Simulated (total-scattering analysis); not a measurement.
# Liquid Cu₈₁Zr₁₉: partial g(r) and coordination numbers

The sample is liquid Cu₈₁Zr₁₉ at 1850 K, 300 atoms in a periodic box. The method: classical molecular dynamics, Finnis-Sinclair Cu-Zr potential (Mendelev, file CuZr_mm.eam.fs of the LAMMPS distribution). The density is 7.33 g/cm³. All curves are averages over 8.0 ps. How it was made: 300 atoms placed at random at 7.39 g/cm³, melted at 2870 K for 8 ps, cooled at 200 K/ps. Whether it lies above its melting point isn't tested.

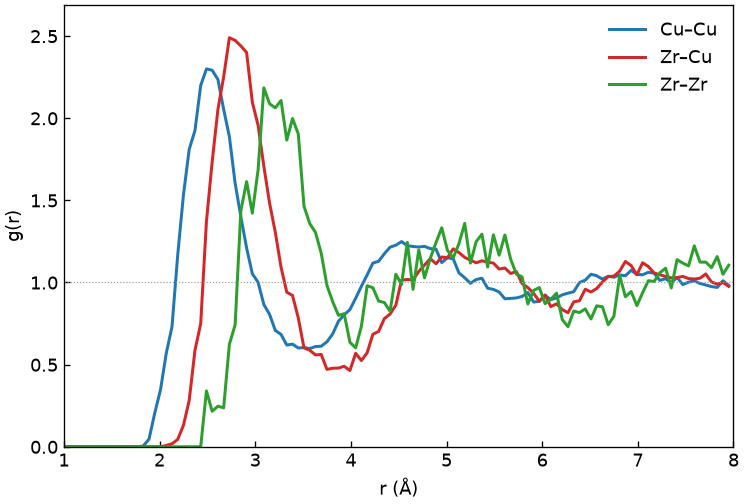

The Cu–Cu curve has its first peak at 2.52 Å and its first minimum at 3.56 Å. Counting up to there gives 9.40 Cu atoms around each Cu. g(r) doesn't fall to zero there (it stays at 0.60), so the count depends somewhat on where the shell is taken to end. Far out g(r) tends to 1, the average density: there is no long-range order. Where g is still large at the end of a shell, the count depends much on where that end is set.

| pair a–b | first peak (Å) | end of the first shell (Å) | g there | b around a | a around b |
| --- | --- | --- | --- | --- | --- |
| Cu–Cu | 2.52 | 3.56 | 0.60 | 9.40 | 9.40 |
| Zr–Cu | 2.76 | 3.86 | 0.47 | 11.98 | 2.87 |
| Zr–Zr | 3.09 | 4.02 | 0.71 | 3.25 | 3.25 |

Values given without a source come from calculations.

The run (LAMMPS, dynamics of 14145 steps in all, Zr29Cu121, 300 atoms) took 12 s on 1 thread of Intel Xeon 6975P-C (Granite Rapids), shared host.
